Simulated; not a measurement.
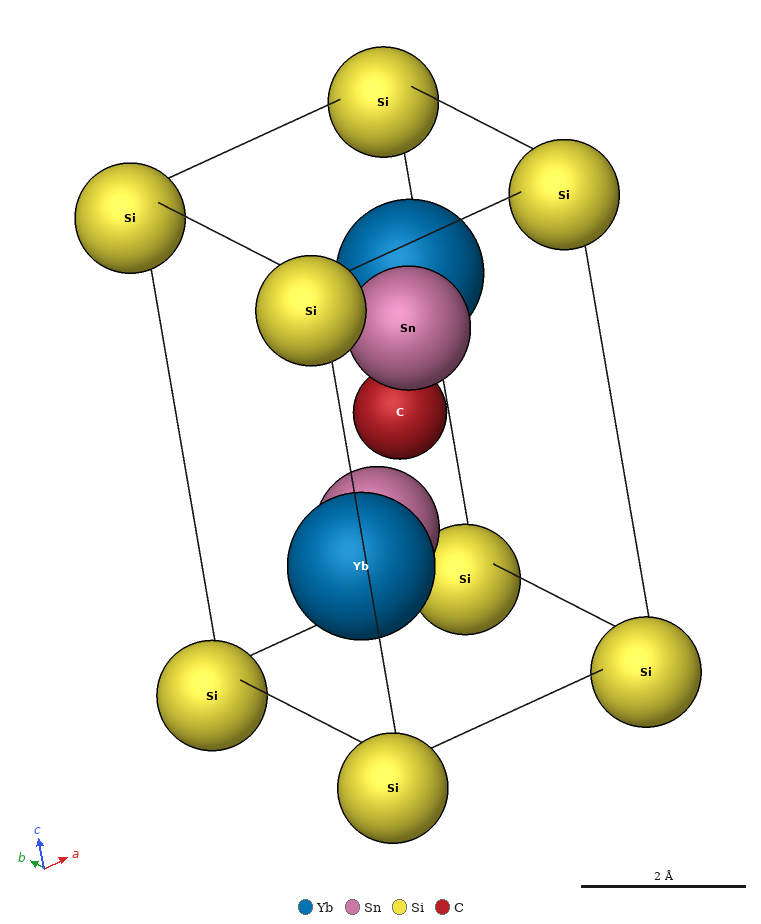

Structure drawing (spheres-only), viewed slightly off an axis. Lines trace the edges of the cell (the run's own, in a reduced setting).

```
CELL_PARAMETERS angstrom
-4.21717 -0.01598 0.03268
-2.05970 3.16479 -4.72792
-2.08408 -3.20096 -4.74163
ATOMIC_POSITIONS crystal
Yb 0.79420 0.75037 0.68564
Yb 0.18692 0.34453 0.29823
Sn 0.54155 0.79598 0.20330
Sn 0.42551 0.20559 0.76592
Si 0.96450 0.01547 0.95121
C 0.50292 0.47312 0.51835
```

Computed with DFT, PAW plane waves, r2SCAN. Settings: wavefunction cutoff 500 eV, k-points about 0.33 Å⁻¹ apart, cold smearing of 0.11 eV, no spin polarisation (a spin-restricted run, not always the ground state). The pressure of the cell is 24 GPa.

What are the atomic charges by Bader's partition?

Yb +1.27 to +1.32 e; Si -0.44 e; Sn -0.43 to -0.02 e; C -1.70 e.

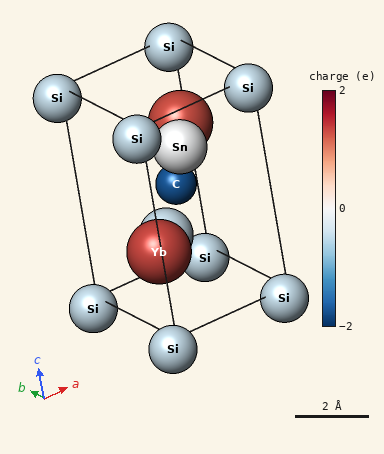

The atoms coloured by those charges.

About the cell: it is a generated cell, made by substituting some atoms of a known structure, with the atoms shaken, and it is unrelaxed. An electronic-structure calculation with the program was run on it.

At this level of theory the cell isn't at rest (compressed, at 24 GPa and forces up to 13.9 eV/Å), so its distances can differ from those at equilibrium, the more so the softer the solid.

The run behind this (6 atoms in its input) took 3.4 min on one thread (processor not recorded). The program was a development build.
